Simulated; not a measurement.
A series of calculations on Si2H3ClF2 and related structures

### Relaxation

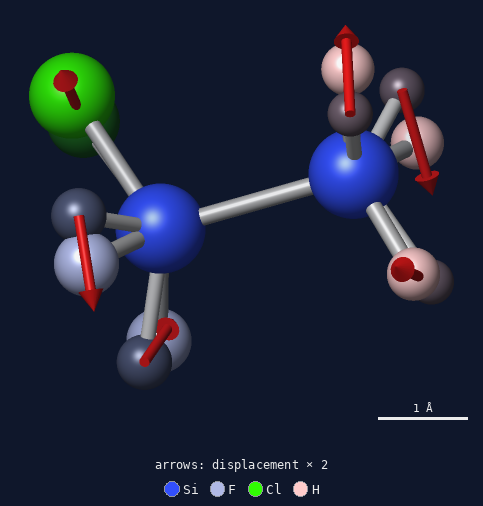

This is a relaxation of Si2H3ClF2. The starting structure is drawn faded, the final one solid; red arrows show the displacements, 2 times their true length. The two geometries are superimposed by the best rigid fit.

The picture is a ball-and-stick view, seen at a tilt.

These are results of RKS PBE0-D4/def2-TZVP, not measurements. Settings: force threshold 0.005 eV/Å; at most 200 steps.

Question: Describe the change and its energy.

Answer: An H atom moves most after the best rigid fit: 0.66 Å. By element the largest moves are H 0.66 Å, Cl 0.57 Å, F 0.55 Å, Si 0.04 Å. Near-neighbour distances that change, for instance: Cl–Si 2.077 → 2.034 Å, H–Si 1.488 → 1.484 Å. Bond angles that change, for instance: Si–Si–F 116.7° → 111.4°, F–Si–Cl 102.8° → 107.7°, Si–Si–Cl 114.4° → 112.0°. Among other motions, groups turn about Si–Si by about 45°. After 13 accepted moves (14 points after the start) the energy has fallen by 8.83 kJ/mol. Largest force component: 0.98 eV/Å at the start, 0.0031 eV/Å at the end. The line search rejected the trial step at point 5 of the run, counted from 0. The run took about 17 s of wall time on a shared GPU.

### Relaxation

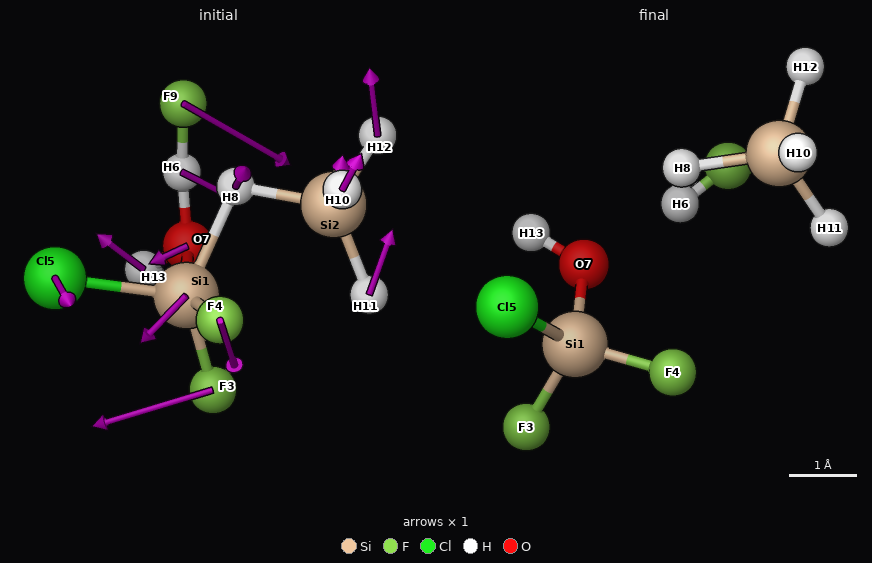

The structure of Si2H6OClF3 (started from a transition state, displaced along its imaginary mode) before (left) and after (right) a relaxation, at one scale. The purple arrows give the displacements, at their true length.

The picture is a ball-and-stick view, seen at a tilt.

Method: RKS PBE0-D4/def2-TZVP.

Input
```yaml
crystal:
  periodic: [false, false, false]
  atoms:
    - {symbol: Si, position_ang: [-0.972500, 0.231934, 0.518602]}
    - {symbol: Si, position_ang: [1.037857, -1.401489, -0.101381]}
    - {symbol: F, position_ang: [-2.333883, -0.333518, -0.099192]}
    - {symbol: F, position_ang: [-0.826451, -0.943817, 1.649237]}
    - {symbol: Cl, position_ang: [-1.165895, 1.815127, 1.767495]}
    - {symbol: H, position_ang: [0.438554, 1.453098, -0.730740]}
    - {symbol: O, position_ang: [-0.638152, 1.120105, -0.940237]}
    - {symbol: H, position_ang: [0.784565, 0.124495, 0.140768]}
    - {symbol: F, position_ang: [1.529771, 1.572697, -0.357829]}
    - {symbol: H, position_ang: [1.624788, -2.035954, 1.106753]}
    - {symbol: H, position_ang: [-0.177493, -2.150677, -0.591326]}
    - {symbol: H, position_ang: [1.985918, -1.253093, -1.233595]}
    - {symbol: H, position_ang: [-1.287078, 1.801091, -1.128655]}
basis:
  gaussian: {orbitals: def2-TZVP}
hamiltonian: {xc: pbe0, dispersion: d4}
relax: {f_tol: 0.005, max_steps: 200}
```

Launched with:
```bash
dft run in.yaml --threads 4 --pin off --events-out ev --progress --plain --max-ram 66560MiB --backend cuda --devices 0, --max-vram 37GiB
```

Question: What changed between the two?

Answer: The atom that moves furthest after the best rigid fit is F9 (2.28 Å). Largest moves by element: F 2.28 Å, H 1.26 Å, Si 1.08 Å, Cl 1.01 Å, O 0.67 Å. Near-neighbour distances that change, for instance: Si1–Si2 2.663 → 4.422 Å, Si1–H8 1.800 → 3.333 Å, Si2–F4 2.598 → 3.796 Å, H6–O7 1.146 → 1.752 Å. Bonds break, among them: H6–O7 (1.15 → 1.75 Å). Among the angles between lasting bonds that change: F4–Si1–O7 158.1° → 106.0°, F3–Si1–O7 91.2° → 110.3°, Cl5–Si1–O7 97.8° → 112.4°. The energy falls by 230.5 kJ/mol in 59 accepted moves (66 points after the start). The largest force component goes from 2.3 to 0.0042 eV/Å. The line search rejected the trial steps at points 21, 24, 34, 39, 46, 49, 56 of the run, counted from 0. The forces were under the threshold at step 29 (counted from 0), but the run went on from there.

### Reaction

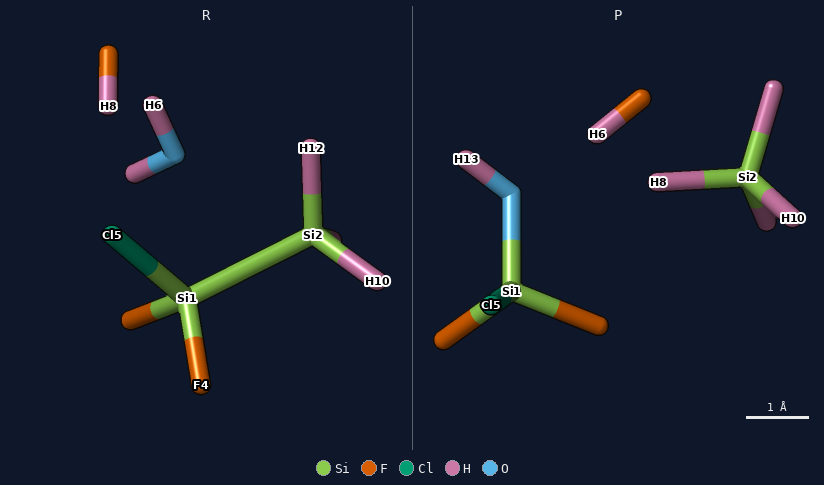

Reactant (R) and product (P) of one elementary step of Si$_{2}$H$_{6}$OClF$_{3}$. Style: stick. Shown at a tilt.

Stationary points at PBE0-D4/def2-TZVP, single-point energies with CCSD(T)/CBS (def2-TZVPP where no basis is named). The energies are electronic, without zero-point or thermal terms, and both ends are the minima reached downhill from the saddle, with any fragments still in contact. CCSD(T)/CBS stands for a frozen-core estimate: MP2 correlation extrapolated from def2-TZVPP and def2-QZVPP, CCSD(T) minus MP2 from the smaller set.

Q: Predict the saddle point between them and the barrier.

A: Counted by bonded pieces, R holds HF + H₂O + Si₂H₃ClF₂ and P holds HF + SiHClOF₂ + SiH₄. From R over the saddle to P, bonds form: O–Si (2.88 → 1.84 → 1.63 Å), H–Si (4.10 → 1.77 → 1.49 Å), F–H (1.92 → 1.24 → 0.93 Å). Bonds break: Si–Si (2.33 → 2.58 → 4.42 Å), H–O (0.97 → 1.11 → 1.75 Å), F–H (0.93 → 1.28 → 3.01 Å). The saddle has one imaginary mode, 1324i cm⁻¹. With CCSD(T)/CBS the barrier is 195.3 kJ/mol from R and 297.2 kJ/mol from P, and P lies 101.9 kJ/mol below R.

The saddle point in the same view, with dashed sticks for the bonds that form or break:

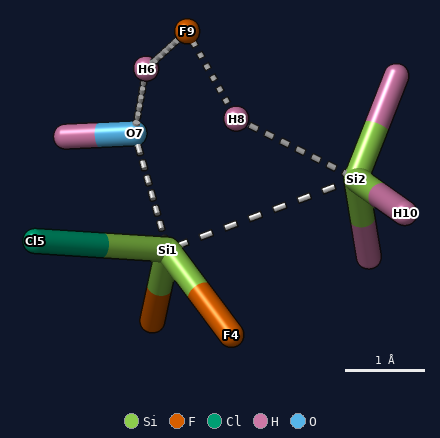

Hardware used for the timed run behind this: one NVIDIA H100 GPU, with 4 threads of AMD EPYC 7R13. The host and GPU were shared, and the program was a development build.
